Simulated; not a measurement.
## Relaxing wurtzite SiC, size series (144 atoms)

Aim: bring wurtzite SiC, size series (144 atoms) to a nearby minimum of the energy and see what moves.

Method: Kohn-Sham DFT, PBE, PAW (set soft_2), plane waves.

### 1. The starting structure

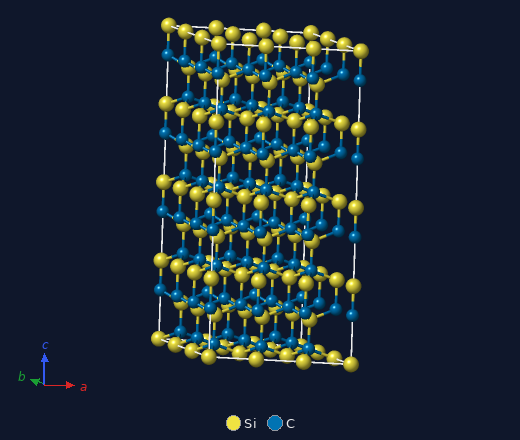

The cell as given, slightly off an axis (silicon yellow, carbon blue). Bonds to atoms that aren't drawn are left out. Some periodic images of atoms are drawn too.

The cell holds 144 atoms: 72 Si and 72 C. Cell: a = 9.228 Å, b = 9.228 Å, c = 20.192 Å, α = 90.0°, β = 90.0°, γ = 120.0°. It derives from SiC (wurtzite), repeated 3×3×4. Wurtzite SiC (a = 3.076 Å, c = 5.048 Å), 3 x 3 x 4 conventional cells; ideal positions.

Limits known from the start: The Brillouin zone is sampled at Γ only, in a cell whose shortest periodic width is 8 Å.

### 2. Single point at the start

The forces at the start show how far the geometry lies from a minimum of this functional.

Input file input.yaml:

```yaml
crystal:
  lattice:
    - [9.228, 0.0, 0.0]
    - [-4.614, 7.99168, 0.0]
    - [0.0, 0.0, 20.192]
  atoms:
    - { symbol: Si, position: [0.0, 0.0, 0.0] }
    - { symbol: C, position: [0.11111, 0.22222, 0.03125] }
    - { symbol: Si, position: [0.11111, 0.22222, 0.125] }
    - { symbol: C, position: [0.0, 0.0, 0.15625] }
    [... 134 atom lines left out ...]
    - { symbol: Si, position: [0.77778, 0.88889, 0.625] }
    - { symbol: C, position: [0.66667, 0.66667, 0.65625] }
    - { symbol: Si, position: [0.66667, 0.66667, 0.75] }
    - { symbol: C, position: [0.77778, 0.88889, 0.78125] }
    - { symbol: Si, position: [0.77778, 0.88889, 0.875] }
    - { symbol: C, position: [0.66667, 0.66667, 0.90625] }
kpoints:
  mp_grid: { grid: [1, 1, 1] }
hamiltonian:
  xc: pbe
scf:
  occupations: { method: gaussian, width: 0.025 }
output:
  forces: true
  stress: true
  populations: intrinsic
  dos:
    method: { smearing: { sigma: 0.08 } }
    de: 0.1
    projected: { site_lists: { C: [C], Si: [Si] } }
  eigenvalues: true
```

Command:

```sh
> dft run input.yaml --threads 4 --pin off --max-ram 8192MiB --backend cpu --events-out ev --progress --plain --runs-dir out
```

The job ended after 21 s (4 threads of Arm Neoverse V2, shared host; peak memory 2 GiB).

The program notes that positions were snapped to a detected symmetry.

Numbers from this run:

- free energy: -63855.8888 eV
- free energy per atom: -443.4437 eV/atom
- SCF cycles: 6
- pressure: 4.215 GPa
- r.m.s. force component: 0.1142 eV/Å
- longest force: 0.1977 eV/Å
- Fermi energy: 10.82 eV
- gap (highest filled to lowest empty level): 2.176 eV

The r.m.s. force component of 0.11 eV/Å and the pressure of 4.2 GPa set the starting point.

Length of the force by element:

```csv
element,coordination,atoms,mean length of the force (eV/Å),spread,least,most
C,all,72,0.198,0,0.198,0.198
Si,all,72,0.198,0,0.198,0.198
```

### 3. Relaxation

The atoms are relaxed in the fixed cell, aiming at the force tolerance of the input.

input.yaml, the sections that differ from step 2:

```yaml
output:
  forces: true
relax:
  f_tol: 0.05
  max_steps: 200
# crystal, kpoints, hamiltonian, scf: as in step 2
```

Wall time 30 s (4 threads); peak memory 1.9 GiB.

The steps of the relaxation:

| step | energy less that of the first step (eV) | largest force component (eV/Å) |
| --- | --- | --- |
| 1 | 0.0000 | 0.1977 |
| 2 | -0.0453 | 0.1284 |
| 3 | -0.0791 | 0.0025 |

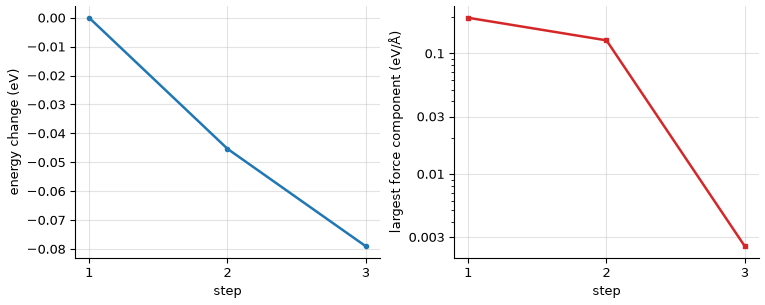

Energy and largest force along the relaxation.

The relaxation changed the energy by -0.549 meV/atom, and atoms moved by 0.005 Å r.m.s., 0.005 Å at most.

### 4. Structure statistics after relaxation

Bonds before and after, by the cutoffs listed below:

| pair | bonds before | bonds after | mean before (Å) | mean after (Å) | spread before (Å) | spread after (Å) |
| --- | --- | --- | --- | --- | --- | --- |
| C-Si | 288 | 288 | 1.887 | 1.887 | 0.004 | 0.010 |

Density 3.22 g/cm³, 10.34 Å³ an atom.

Pair distribution functions g(r), in bins of 0.2 Å:

```csv
r (Å),total,C-C,C-Si,Si-Si
1.80,3.51,0.00,7.00,0.00
2.00,1.11,0.00,2.22,0.00
2.20,0.00,0.00,0.00,0.00
2.40,0.00,0.00,0.00,0.00
2.60,0.00,0.00,0.00,0.00
2.80,0.00,0.00,0.00,0.00
3.00,5.20,10.45,0.00,10.45
3.20,0.42,0.00,0.84,0.00
3.40,0.00,0.00,0.00,0.00
3.60,2.82,0.00,5.65,0.00
3.80,0.00,0.00,0.00,0.00
4.00,0.00,0.00,0.00,0.00
4.20,0.00,0.00,0.00,0.00
4.40,2.58,2.58,2.58,2.58
4.60,0.00,0.00,0.00,0.00
4.80,1.65,0.00,3.29,0.00
5.00,0.33,0.65,0.00,0.65
5.20,0.00,0.00,0.00,0.00
5.40,2.61,5.20,0.00,5.20
5.60,1.15,0.00,2.30,0.00
5.80,0.00,0.00,0.00,0.00
6.00,1.76,2.81,0.70,2.81
6.20,1.29,1.29,1.29,1.29
6.40,1.78,0.00,3.57,0.00
6.60,0.28,0.00,0.56,0.00
6.80,1.04,2.09,0.00,2.09
7.00,0.60,0.00,1.20,0.00
7.20,0.24,0.00,0.49,0.00
```

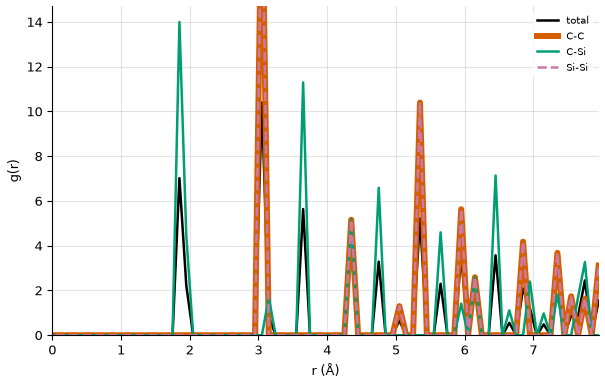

Pair distribution functions, with peaks cut at 14.

Bonds by pair of elements; cutoffs follow the first minimum of g(r), held within bounds set by covalent radii, and pairs that aren't listed don't count as bonded:

| pair A-B | cutoff (Å) | bonds | mean length (Å) | spread (Å) | shortest (Å) | B about A | A about B |
| --- | --- | --- | --- | --- | --- | --- | --- |
| C-Si | 2.28 | 288 | 1.89 | 0.01 | 1.88 | 4 | 4 |

How many atoms have how many bonded neighbours:

```
element  mean   4
      C     4  72
     Si     4  72
```

Bond angles (no mean is given where the spread exceeds 20°):

```
  angle  count  mean (°)  spread (°)
Si-C-Si    432       110         0.2
 C-Si-C    432       110         0.2
```

Rings of the network by King's shortest-path rule, up to 12 atoms, one path for each pair of neighbours; H, halogens, alkali and alkaline-earth atoms are left out, and the last column divides by all other atoms, bonded or not:

| ring size (atoms) | rings | per network atom |
| --- | --- | --- |
| 6 | 273 | 1.90 |

By these cutoffs all C atoms have 4 and all Si atoms have 4 bonded neighbours. The Si-C-Si angle averages 110° with a spread of 0.2°. All rings counted have 6 atoms.

### 5. Single point at the relaxed geometry

The electronic structure is read at the final geometry, in a run of its own.

Input file input.yaml:

```yaml
crystal:
  lattice:
    - [9.228, 0.0, 0.0]
    - [-4.614, 7.99168, 0.0]
    - [0.0, 0.0, 20.192]
  atoms:
    - { symbol: Si, position: [1.0, 1.0, 0.00027] }
    - { symbol: C, position: [0.11111, 0.22222, 0.03098] }
    - { symbol: Si, position: [0.11111, 0.22222, 0.12527] }
    - { symbol: C, position: [1.0, 1.0, 0.15598] }
    [... 134 atom lines left out ...]
    - { symbol: Si, position: [0.77778, 0.88889, 0.62527] }
    - { symbol: C, position: [0.66667, 0.66667, 0.65598] }
    - { symbol: Si, position: [0.66667, 0.66667, 0.75027] }
    - { symbol: C, position: [0.77778, 0.88889, 0.78098] }
    - { symbol: Si, position: [0.77778, 0.88889, 0.87527] }
    - { symbol: C, position: [0.66667, 0.66667, 0.90598] }
kpoints:
  mp_grid: { grid: [1, 1, 1] }
hamiltonian:
  xc: pbe
scf:
  occupations: { method: gaussian, width: 0.025 }
output:
  forces: true
  stress: true
  populations: true
  dos:
    method: { smearing: { sigma: 0.1 } }
    de: 0.1
    projected: { site_lists: { C: [C], Si: [Si] } }
  eigenvalues: true
  write_density: true
  write_potential: true
  volumetric_format: npy
  elf: true
```

The job ended after 23 s (4 threads; peak memory 1.9 GiB).

The run gave:

```yaml
free_energy: -63855.9678 eV
free_energy_per_atom: -443.4442 eV/atom
scf_cycles: 6
pressure: 4.207 GPa
r_m_s_force_component: 0.00294 eV/Å
longest_force: 0.0051 eV/Å
fermi_energy: 10.83 eV
spacing_of_highest_filled_and_lowest_empty_level: 2.253 eV
spilling_of_the_projection: 0.01005
```

Löwdin charges by element (they lack the spilled electrons, 0.040 e an atom on average):

| element | coordination | atoms | mean charge (e) | spread | least | most |
| --- | --- | --- | --- | --- | --- | --- |
| C | all | 72 | -1.02 | 0 | -1.02 | -1.02 |
| Si | all | 72 | 1.10 | 0 | 1.10 | 1.10 |

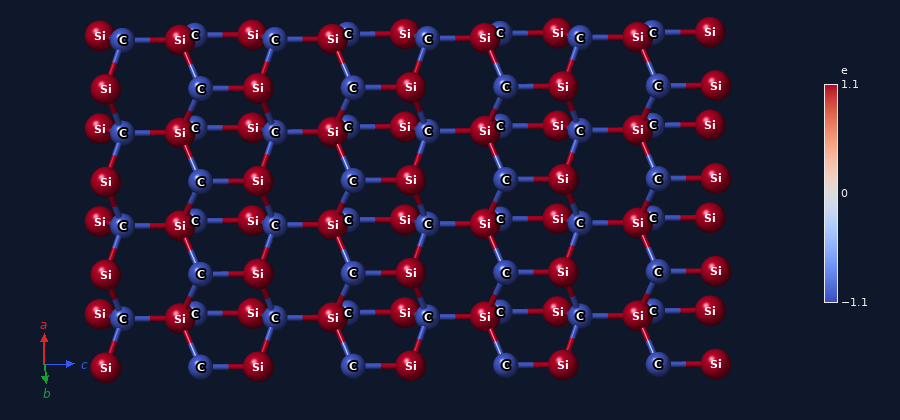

Atoms coloured by Löwdin charge. Drawn is a slice 4 Å thick, seen along the normal of the ac plane, with neighbouring cells across it.

Density of states as counts of states in windows of 1 eV (from the Fermi level), total and the larger projections:

| from (eV) | to (eV) | total | C p | Si p | Si s | C s |
| --- | --- | --- | --- | --- | --- | --- |
| -14 | -13 | 26.0 | 2.2 | 7.7 | 5.7 | 10.2 |
| -13 | -12 | 47.6 | 2.6 | 15.5 | 5.8 | 23.4 |
| -12 | -11 | 20.4 | 0.3 | 7.0 | 1.3 | 11.8 |
| -11 | -10 | 0.1 | 0.0 | 0.0 | 0.0 | 0.0 |
| -10 | -9 | 3.7 | 1.9 | 0.8 | 1.0 | 0.0 |
| -9 | -8 | 62.8 | 30.8 | 8.4 | 19.0 | 4.4 |
| -8 | -7 | 55.4 | 27.7 | 15.8 | 6.9 | 4.7 |
| -7 | -6 | 52.4 | 28.2 | 14.7 | 4.5 | 4.5 |
| -6 | -5 | 37.9 | 22.4 | 10.0 | 2.3 | 2.8 |
| -5 | -4 | 22.9 | 14.9 | 7.3 | 0.3 | 0.2 |
| -4 | -3 | 82.5 | 55.1 | 24.2 | 1.3 | 1.0 |
| -3 | -2 | 90.9 | 69.0 | 19.1 | 0.6 | 0.6 |
| -2 | -1 | 23.2 | 20.4 | 2.0 | 0.0 | 0.0 |
| -1 | 0 | 0.1 | 0.1 | 0.0 | 0.0 | 0.0 |
| 0 | 1 | 0.3 | 0.1 | 0.2 | 0.0 | 0.0 |
| 1 | 2 | 4.4 | 0.8 | 2.3 | 0.1 | 0.1 |
| 2 | 3 | 67.4 | 5.7 | 30.2 | 9.3 | 11.4 |
| 3 | 4 | 49.5 | 4.6 | 19.9 | 4.6 | 9.4 |
| 4 | 5 | 19.1 | 3.8 | 6.4 | 3.1 | 1.6 |

Between -17 and -14 eV lie 50 more states.

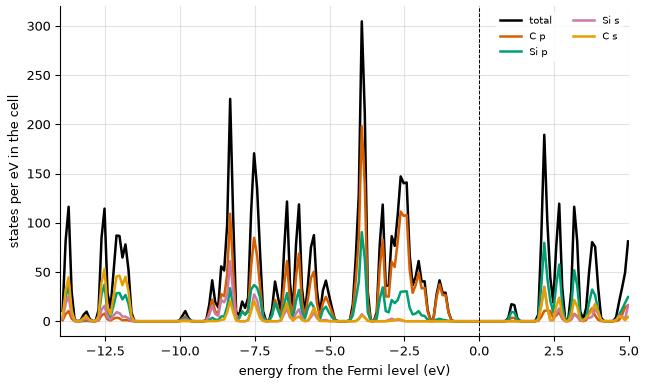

Total and projected density of states, with the broadening of the input.

The levels nearest the highest filled one (over half full), pooled over k-points and spins:

```
level less the highest filled one (eV)  occupation
                                -0.223           2
                                -0.223           2
                                -0.223           2
                               -0.0535           2
                                     0           2
                                     0           2
                                  2.25           0
                                  2.25           0
                                  3.30           0
                                  3.30           0
                                  3.30           0
                                  3.30           0
```

Mean Löwdin charges: C -1.02, Si +1.10 e (they miss 1.0 % of the electrons, so they add up to more than the cell's charge). The largest share in the top eV of filled states is C p (88 % of the projected weight), and in the lowest eV of empty states Si p (56 % of the projected weight).

1 further run on a deliberately doubtful input is not shown.

### 6. Outcome

```yaml
energy_change_in_the_relaxation: -0.549 meV/atom
r_m_s_displacement: 0.005 Å
largest_displacement: 0.005 Å
free_energy_per_atom: -443.4442 eV/atom
density: 3.219 g/cm³
pressure: 4.207 GPa
r_m_s_force_component: 0.00294 eV/Å
spacing_of_highest_filled_and_lowest_empty_level: 2.253 eV
wall_time_of_the_3_dft_runs: 73 s
```

Relaxation lowers the energy by 0.549 meV/atom and moves atoms by 0.005 Å r.m.s.; the r.m.s. force component goes from 0.11 to 0.0029 eV/Å, the pressure goes from 4.2 to 4.2 GPa, and the gap from 2.18 to 2.25 eV. By the final cutoffs no bond was broken or made. First to last step the energy falls by 0.079 eV; the largest move, 0.005 Å, is that of Si1, with 143 other atoms within 2 % of it. Counting bonds as in the table, all C atoms have 4 and all Si atoms have 4 bonded neighbours. Between filled and empty levels lie 2.25 eV at Γ alone; the mesh holds the band edges only if they fold onto it, so the gap at this level can be narrower or closed, while semilocal functionals tend to narrow gaps against experiment.

What to keep in mind: The stress is far from hydrostatic: its diagonal is 6.1, 6.1, 0.4 GPa, compression counted positive. The pressure of 4.2 GPa means that a free cell would grow at this level.

[Logs are printed without paths, hosts, clocks, repeated set-up lines and the standing remarks that a program may print on its own settings, such as how far it seeks lower states.]

[Hosts, paths, dates, database ids (printed as entryN), source tags and the programs' standing remarks are cut or masked in the printed files.]
